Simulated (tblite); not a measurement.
# Run report: C$_{6}$H$_{8}$FPSi, geometry relaxation (part 1 of 4)

- system: C$_{6}$H$_{8}$FPSi, SMILES Cc1cpc([SiH3])cc1F
- method: GFN2-xTB geometry optimisation, gas phase (tblite 0.8.0)

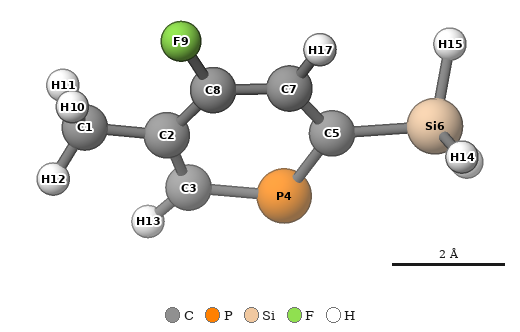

Fig. 1: The structure as given in the input (ball-and-stick view, seen at a tilt; atoms are numbered from 1 in the order of the input).

Input file
```
{"job": {"kind": "relax", "xc": "GFN2-xTB", "basis": "xTB"}, "charge": 0, "multiplicity": 1}
C     -2.909600    -0.066500     0.027600
C     -1.421600    -0.189100    -0.003200
C     -0.892900    -1.117200    -0.852200
P      0.842200    -1.248600    -0.881300
C      1.525900    -0.126600     0.287000
Si     3.347000     0.019700     0.546400
C      0.644900     0.664000     0.981200
C     -0.715100     0.621700     0.850900
F     -1.421300     1.484400     1.648400
H     -3.283500     0.297000     1.010600
H     -3.202600     0.688500    -0.738400
H     -3.433800    -0.994200    -0.235600
H     -1.527800    -1.728700    -1.490800
H      3.650000    -0.535300     1.853600
H      3.617300     1.492000     0.461000
H      4.088300    -0.609900    -0.525000
H      1.085700     1.360900     1.699300
```

The first line tells a small driver script what to run in tblite; the rest is the geometry in Å.

Launch command:
```bash
OMP_NUM_THREADS=1 python <driver script> task.json out
```

What the program printed
```
step      E/eV     max force
  0    -703.76000    2.064
  1    -703.95349    1.203
  2    -704.02431    0.697
  3    -704.05575    0.542
  4    -704.08088    0.378
  5    -704.09346    0.389
  6    -704.10167    0.230
  7    -704.10646    0.161
  8    -704.10908    0.118
  9    -704.11068    0.128
 10    -704.11207    0.095
 11    -704.11347    0.095
 12    -704.11458    0.073
 13    -704.11526    0.060
 14    -704.11571    0.058
 15    -704.11614    0.063
 16    -704.11661    0.057
 17    -704.11708    0.062
 18    -704.11753    0.055
 19    -704.11800    0.060
 20    -704.11852    0.056
 21    -704.11900    0.048
 22    -704.11934    0.053
 23    -704.11958    0.050
 24    -704.11981    0.043
 25    -704.12006    0.050
 26    -704.12029    0.037
 27    -704.12048    0.037
 28    -704.12069    0.050
 29    -704.12094    0.054
 30    -704.12118    0.041
 31    -704.12134    0.023
 32    -704.12141    0.019
 33    -704.12145    0.023
 34    -704.12150    0.019
 35    -704.12154    0.013
 36    -704.12156    0.013
 37    -704.12158    0.012
 38    -704.12160    0.014
 39    -704.12162    0.017
 40    -704.12165    0.014
 41    -704.12169    0.014
 42    -704.12172    0.013
 43    -704.12175    0.013
 44    -704.12177    0.014
 45    -704.12180    0.011
 46    -704.12183    0.015
 47    -704.12187    0.017
 48    -704.12193    0.015
 49    -704.12198    0.017
 50    -704.12203    0.020
 51    -704.12209    0.020
 52    -704.12218    0.026
 53    -704.12230    0.034
 54    -704.12245    0.038
 55    -704.12260    0.034
 56    -704.12278    0.032
 57    -704.12301    0.048
 58    -704.12326    0.050
 59    -704.12346    0.031
 60    -704.12355    0.029
 61    -704.12362    0.046
 62    -704.12371    0.025
 63    -704.12380    0.016
 64    -704.12393    0.021
 65    -704.12404    0.026
 66    -704.12413    0.021
 67    -704.12422    0.017
 68    -704.12427    0.017
 69    -704.12432    0.019
 70    -704.12438    0.020
 71    -704.12446    0.021
 72    -704.12452    0.022
 73    -704.12459    0.024
 74    -704.12465    0.018
 75    -704.12470    0.015
 76    -704.12473    0.018
 77    -704.12477    0.021
 78    -704.12484    0.022
 79    -704.12498    0.027
 80    -704.12520    0.028
 81    -704.12533    0.025
 82    -704.12541    0.020
 83    -704.12547    0.020
 84    -704.12555    0.020
 85    -704.12564    0.020
 86    -704.12571    0.020
 87    -704.12579    0.019
 88    -704.12586    0.023
 89    -704.12595    0.022
 90    -704.12604    0.017
 91    -704.12614    0.018
 92    -704.12624    0.021
 93    -704.12635    0.021
 94    -704.12643    0.027
 95    -704.12650    0.024
 96    -704.12656    0.017
 97    -704.12669    0.017
 98    -704.12675    0.016
 99    -704.12681    0.015
100    -704.12684    0.014
101    -704.12688    0.013
102    -704.12693    0.013
103    -704.12696    0.011
104    -704.12698    0.010
105    -704.12699    0.012
106    -704.12700    0.011
107    -704.12701    0.012
108    -704.12702    0.006
```

Trajectory as extended XYZ (Å, eV, eV/Å), 48 of the 109 frames kept, from step=0 to step=108
```
17
Properties=species:S:1:pos:R:3:forces:R:3 step=0 energy=-703.76000
C    -2.9096   -0.0665    0.0276   -1.1320   0.7400  -0.0620
C    -1.4216   -0.1891   -0.0032   -2.0410  -0.1750   0.2500
C    -0.8929   -1.1172   -0.8522    1.3430   0.2610   0.2210
P     0.8422   -1.2486   -0.8813    0.9380  -1.1100  -0.9460
C     1.5259   -0.1266    0.2870   -1.7320  -0.6170  -0.8250
Si    3.3470    0.0197    0.5464    0.8170   0.8390  -0.0950
C     0.6449    0.6640    0.9812    0.8450   0.6830   0.8420
C    -0.7151    0.6217    0.8509    0.0210   0.6580   0.5320
F    -1.4213    1.4844    1.6484    0.1420  -0.2250  -0.2330
H    -3.2835    0.2970    1.0106    0.2540  -0.2910  -0.6830
H    -3.2026    0.6885   -0.7384    0.0540  -0.3630   0.5010
H    -3.4338   -0.9942   -0.2356    0.3200   0.2060   0.1530
H    -1.5278   -1.7287   -1.4908    0.3430   0.1840   0.2030
H     3.6500   -0.5353    1.8536    0.1210  -0.0440   0.2120
H     3.6173    1.4920    0.4610   -0.0110  -0.4620   0.1760
H     4.0883   -0.6099   -0.5250    0.0840  -0.2300  -0.1580
H     1.0857    1.3609    1.6993   -0.3660  -0.0550  -0.0900
17
Properties=species:S:1:pos:R:3:forces:R:3 step=2 energy=-704.02431
C    -2.9451   -0.0506    0.0241    0.0540  -0.1100  -0.0740
C    -1.4609   -0.1924    0.0089    0.1130  -0.0580   0.1410
C    -0.8605   -1.1039   -0.8407    0.1860   0.2270   0.2290
P     0.8705   -1.2844   -0.9118    0.1720  -0.3770  -0.3160
C     1.4871   -0.1443    0.2631    0.0810  -0.0970  -0.1990
Si    3.3614    0.0417    0.5421   -0.2920  -0.0890  -0.1080
C     0.6538    0.6752    0.9966   -0.1250  -0.2880  -0.2350
C    -0.7153    0.6312    0.8573   -0.2290  -0.0110   0.0050
F    -1.4202    1.4824    1.6456   -0.0690   0.1160   0.0770
H    -3.2790    0.2902    0.9939   -0.2010   0.0550   0.1060
H    -3.2050    0.6824   -0.7269   -0.2890   0.2570  -0.1340
H    -3.4255   -0.9880   -0.2308   -0.0830  -0.0920   0.0110
H    -1.5113   -1.7201   -1.4814    0.5370   0.3040   0.3250
H     3.6541   -0.5357    1.8591    0.0630   0.0860  -0.0520
H     3.6180    1.4800    0.4672    0.0810   0.0560   0.1300
H     4.0915   -0.6178   -0.5302    0.0360  -0.1220  -0.0370
H     1.0792    1.3661    1.7036   -0.0330   0.1430   0.1310
17
Properties=species:S:1:pos:R:3:forces:R:3 step=5 energy=-704.09346
C    -2.9551   -0.0497    0.0169    0.0500  -0.0070  -0.0060
C    -1.4646   -0.1943    0.0243    0.0220   0.1420  -0.0020
C    -0.8263   -1.0832   -0.8174    0.0670  -0.0240   0.0650
P     0.8905   -1.3192   -0.9404   -0.0250   0.2150   0.2050
C     1.4800   -0.1591    0.2370    0.0720   0.0440   0.0260
Si    3.3446    0.0390    0.5302    0.0200  -0.0550  -0.0530
C     0.6473    0.6588    0.9855   -0.0120  -0.0330  -0.0480
C    -0.7280    0.6348    0.8644    0.0420   0.0170   0.1110
F    -1.4256    1.4932    1.6524    0.0320   0.0600   0.0470
H    -3.2958    0.2910    0.9927   -0.1030  -0.0230  -0.0810
H    -3.2309    0.6976   -0.7301   -0.0900  -0.0610   0.0630
H    -3.4314   -0.9942   -0.2294   -0.0560   0.0140  -0.0360
H    -1.4600   -1.6932   -1.4525    0.1070  -0.0190  -0.0170
H     3.6606   -0.5263    1.8529    0.0000   0.0850  -0.1270
H     3.6255    1.4798    0.4821    0.0230  -0.0510   0.0790
H     4.0938   -0.6309   -0.5330   -0.0480  -0.0400   0.0440
H     1.0683    1.3680    1.7040   -0.1000  -0.2630  -0.2690
17
Properties=species:S:1:pos:R:3:forces:R:3 step=7 energy=-704.10646
C    -2.9542   -0.0506    0.0149   -0.0890   0.0060  -0.0020
C    -1.4624   -0.1875    0.0267   -0.1350   0.0770   0.0030
C    -0.8162   -1.0782   -0.8065   -0.0480  -0.0010   0.0270
P     0.8941   -1.3153   -0.9354    0.0660   0.0440   0.0490
C     1.4837   -0.1587    0.2336    0.0090   0.0350   0.0320
Si    3.3413    0.0349    0.5241    0.1270   0.0980  -0.0170
C     0.6445    0.6508    0.9779   -0.0530   0.0300   0.0230
C    -0.7299    0.6364    0.8723   -0.0230  -0.0060  -0.0030
F    -1.4246    1.4999    1.6574    0.0880   0.0220   0.0380
H    -3.3068    0.2899    0.9881   -0.0330  -0.0430  -0.0800
H    -3.2432    0.6981   -0.7278   -0.0170  -0.0920   0.0530
H    -3.4363   -0.9950   -0.2315    0.0320   0.0550  -0.0320
H    -1.4406   -1.6879   -1.4465    0.0110  -0.0680  -0.0580
H     3.6623   -0.5189    1.8437    0.0110   0.0210  -0.0260
H     3.6289    1.4769    0.4907    0.0100  -0.0780   0.0490
H     4.0915   -0.6370   -0.5313   -0.0200  -0.0660  -0.0220
H     1.0609    1.3540    1.6893    0.0650  -0.0350  -0.0340
17
Properties=species:S:1:pos:R:3:forces:R:3 step=9 energy=-704.11068
C    -2.9576   -0.0510    0.0142   -0.0500  -0.0110  -0.0090
C    -1.4672   -0.1825    0.0263   -0.0430  -0.0160   0.0020
C    -0.8164   -1.0764   -0.8014   -0.0230  -0.0070  -0.0200
P     0.8970   -1.3107   -0.9305   -0.0260  -0.0210  -0.0140
C     1.4864   -0.1556    0.2352    0.0270   0.0170   0.0060
Si    3.3463    0.0375    0.5211    0.0330   0.0080  -0.0090
C     0.6416    0.6491    0.9759   -0.0120   0.0250   0.0250
C    -0.7322    0.6368    0.8747   -0.0280  -0.0010  -0.0400
F    -1.4195    1.5036    1.6614    0.0500   0.0210   0.0420
H    -3.3128    0.2876    0.9835   -0.0550  -0.0120   0.0310
H    -3.2486    0.6941   -0.7252   -0.0450   0.0100  -0.0450
H    -3.4367   -0.9933   -0.2344    0.0040  -0.0330  -0.0430
H    -1.4338   -1.6900   -1.4477    0.0240  -0.0220  -0.0030
H     3.6635   -0.5153    1.8393    0.0270  -0.0040   0.0190
H     3.6310    1.4730    0.4961    0.0420   0.0410   0.0280
H     4.0896   -0.6426   -0.5320   -0.0050  -0.0630  -0.0420
H     1.0624    1.3479    1.6830    0.0800   0.0690   0.0720
17
Properties=species:S:1:pos:R:3:forces:R:3 step=11 energy=-704.11347
C    -2.9643   -0.0515    0.0132    0.0030  -0.0070  -0.0140
C    -1.4736   -0.1805    0.0260    0.0480  -0.0100   0.0250
C    -0.8178   -1.0751   -0.7988    0.0060  -0.0080  -0.0310
P     0.8974   -1.3090   -0.9279   -0.0590   0.0100   0.0120
C     1.4891   -0.1522    0.2366    0.0000   0.0020  -0.0140
Si    3.3524    0.0398    0.5183   -0.0350  -0.0580  -0.0050
C     0.6401    0.6499    0.9765    0.0510   0.0270   0.0160
C    -0.7354    0.6376    0.8740    0.0540   0.0250   0.0020
F    -1.4123    1.5075    1.6672   -0.0040  -0.0070   0.0070
H    -3.3213    0.2847    0.9821   -0.0560  -0.0110   0.0400
H    -3.2559    0.6917   -0.7265   -0.0510   0.0370  -0.0570
H    -3.4368   -0.9947   -0.2397   -0.0270  -0.0650  -0.0350
H    -1.4274   -1.6933   -1.4490    0.0040  -0.0010   0.0190
H     3.6666   -0.5131    1.8375    0.0330  -0.0090   0.0150
H     3.6358    1.4733    0.5020    0.0570   0.0750   0.0080
H     4.0877   -0.6513   -0.5356   -0.0150  -0.0290  -0.0190
H     1.0687    1.3482    1.6834   -0.0080   0.0300   0.0300
17
Properties=species:S:1:pos:R:3:forces:R:3 step=14 energy=-704.11571
C    -2.9702   -0.0526    0.0109    0.0160  -0.0040  -0.0060
C    -1.4757   -0.1785    0.0282    0.0060   0.0260   0.0070
C    -0.8193   -1.0732   -0.7978   -0.0090   0.0190   0.0130
P     0.8943   -1.3069   -0.9250    0.0100   0.0050   0.0000
C     1.4909   -0.1490    0.2366    0.0010   0.0050  -0.0040
Si    3.3554    0.0387    0.5156    0.0020   0.0160   0.0080
C     0.6435    0.6532    0.9781    0.0120   0.0160  -0.0050
C    -0.7331    0.6406    0.8741    0.0160   0.0030   0.0100
F    -1.4066    1.5095    1.6722   -0.0210  -0.0200  -0.0150
H    -3.3336    0.2800    0.9819   -0.0150  -0.0340  -0.0440
H    -3.2664    0.6913   -0.7311    0.0010  -0.0270   0.0210
H    -3.4384   -1.0000   -0.2470    0.0180   0.0190  -0.0020
H    -1.4225   -1.6964   -1.4483   -0.0340   0.0090   0.0210
H     3.6726   -0.5120    1.8369    0.0220  -0.0050  -0.0120
H     3.6454    1.4776    0.5078    0.0330  -0.0430  -0.0110
H     4.0841   -0.6613   -0.5399   -0.0300   0.0040   0.0100
H     1.0727    1.3511    1.6864   -0.0280   0.0110   0.0070
17
Properties=species:S:1:pos:R:3:forces:R:3 step=16 energy=-704.11661
C    -2.9702   -0.0536    0.0094    0.0040  -0.0070   0.0010
C    -1.4746   -0.1758    0.0298   -0.0230   0.0020  -0.0240
C    -0.8206   -1.0710   -0.7970    0.0060   0.0040   0.0110
P     0.8929   -1.3054   -0.9236    0.0220  -0.0060  -0.0140
C     1.4917   -0.1473    0.2363    0.0100   0.0180   0.0100
Si    3.3557    0.0385    0.5154    0.0240   0.0180   0.0110
C     0.6465    0.6562    0.9783   -0.0390   0.0030  -0.0040
C    -0.7299    0.6424    0.8751   -0.0530  -0.0120  -0.0140
F    -1.4070    1.5081    1.6725   -0.0100   0.0080   0.0110
H    -3.3399    0.2751    0.9786   -0.0010  -0.0180  -0.0170
H    -3.2705    0.6894   -0.7318    0.0220  -0.0190   0.0170
H    -3.4377   -1.0013   -0.2503    0.0430   0.0160  -0.0050
H    -1.4244   -1.6965   -1.4457   -0.0240   0.0250   0.0300
H     3.6772   -0.5124    1.8359    0.0140  -0.0050  -0.0140
H     3.6527    1.4764    0.5086    0.0230  -0.0500  -0.0140
H     4.0799   -0.6645   -0.5407   -0.0220   0.0030   0.0030
H     1.0712    1.3537    1.6886    0.0060   0.0210   0.0120
17
Properties=species:S:1:pos:R:3:forces:R:3 step=18 energy=-704.11753
C    -2.9703   -0.0552    0.0076   -0.0100  -0.0060   0.0030
C    -1.4751   -0.1724    0.0301   -0.0060  -0.0170  -0.0200
C    -0.8211   -1.0684   -0.7953    0.0230  -0.0120  -0.0030
P     0.8927   -1.3035   -0.9226    0.0150   0.0110   0.0010
C     1.4930   -0.1438    0.2366   -0.0110   0.0230   0.0160
Si    3.3577    0.0389    0.5158    0.0000  -0.0220   0.0040
C     0.6473    0.6599    0.9785   -0.0440  -0.0020   0.0070
C    -0.7295    0.6440    0.8757   -0.0540   0.0060  -0.0110
F    -1.4080    1.5074    1.6740   -0.0110   0.0240   0.0230
H    -3.3476    0.2682    0.9741    0.0100   0.0060   0.0370
H    -3.2741    0.6862   -0.7317    0.0250   0.0190  -0.0170
H    -3.4341   -1.0024   -0.2547    0.0340  -0.0340  -0.0200
H    -1.4278   -1.6948   -1.4405   -0.0080   0.0220   0.0200
H     3.6838   -0.5132    1.8336    0.0090  -0.0130   0.0030
H     3.6632    1.4720    0.5088    0.0260   0.0010  -0.0160
H     4.0734   -0.6685   -0.5416   -0.0050  -0.0070  -0.0150
H     1.0697    1.3575    1.6913    0.0040   0.0010  -0.0130
17
Properties=species:S:1:pos:R:3:forces:R:3 step=21 energy=-704.11900
C    -2.9721   -0.0586    0.0049   -0.0040  -0.0070  -0.0060
C    -1.4768   -0.1686    0.0293    0.0110   0.0040   0.0370
C    -0.8189   -1.0654   -0.7924   -0.0060   0.0090   0.0050
P     0.8951   -1.2984   -0.9204   -0.0060   0.0290   0.0190
C     1.4925   -0.1352    0.2392   -0.0270  -0.0010   0.0070
Si    3.3601    0.0367    0.5167   -0.0280  -0.0170  -0.0100
C     0.6426    0.6658    0.9797    0.0050   0.0070   0.0110
C    -0.7352    0.6486    0.8761    0.0230   0.0340   0.0240
F    -1.4120    1.5095    1.6791   -0.0250   0.0090  -0.0030
H    -3.3577    0.2576    0.9714    0.0340  -0.0020   0.0120
H    -3.2760    0.6837   -0.7337    0.0130   0.0160  -0.0090
H    -3.4235   -1.0093   -0.2650   -0.0030  -0.0320  -0.0160
H    -1.4338   -1.6896   -1.4303    0.0280  -0.0210  -0.0270
H     3.6957   -0.5167    1.8308   -0.0040  -0.0200   0.0150
H     3.6840    1.4649    0.5066    0.0140   0.0190  -0.0150
H     4.0622   -0.6763   -0.5455    0.0020  -0.0150  -0.0230
H     1.0667    1.3633    1.6929   -0.0260  -0.0110  -0.0220
17
Properties=species:S:1:pos:R:3:forces:R:3 step=23 energy=-704.11958
C    -2.9726   -0.0604    0.0037    0.0120  -0.0080  -0.0030
C    -1.4767   -0.1676    0.0308   -0.0070   0.0030   0.0200
C    -0.8184   -1.0639   -0.7912   -0.0150   0.0140   0.0110
P     0.8958   -1.2949   -0.9188   -0.0170   0.0050  -0.0020
C     1.4905   -0.1320    0.2409    0.0000  -0.0060   0.0080
Si    3.3592    0.0348    0.5167    0.0040   0.0080  -0.0060
C     0.6403    0.6683    0.9809    0.0040   0.0100   0.0040
C    -0.7371    0.6520    0.8773    0.0040   0.0050   0.0130
F    -1.4155    1.5111    1.6808   -0.0180   0.0090  -0.0090
H    -3.3581    0.2539    0.9718    0.0240  -0.0150  -0.0190
H    -3.2747    0.6840   -0.7349    0.0080  -0.0120   0.0170
H    -3.4192   -1.0138   -0.2695   -0.0050   0.0150  -0.0010
H    -1.4346   -1.6886   -1.4281    0.0420  -0.0160  -0.0220
H     3.6994   -0.5196    1.8308   -0.0160  -0.0100  -0.0090
H     3.6922    1.4631    0.5041   -0.0020  -0.0180  -0.0110
H     4.0583   -0.6795   -0.5484   -0.0120  -0.0080  -0.0060
H     1.0642    1.3652    1.6924   -0.0050   0.0220   0.0150
```

Timing: the GFN2-xTB geometry optimisation behind this (17 atoms in its input) took 1.4 s of wall time on one thread of Arm Neoverse N1, with a peak memory of 0.18 GiB. The host was shared, so the time is rough.
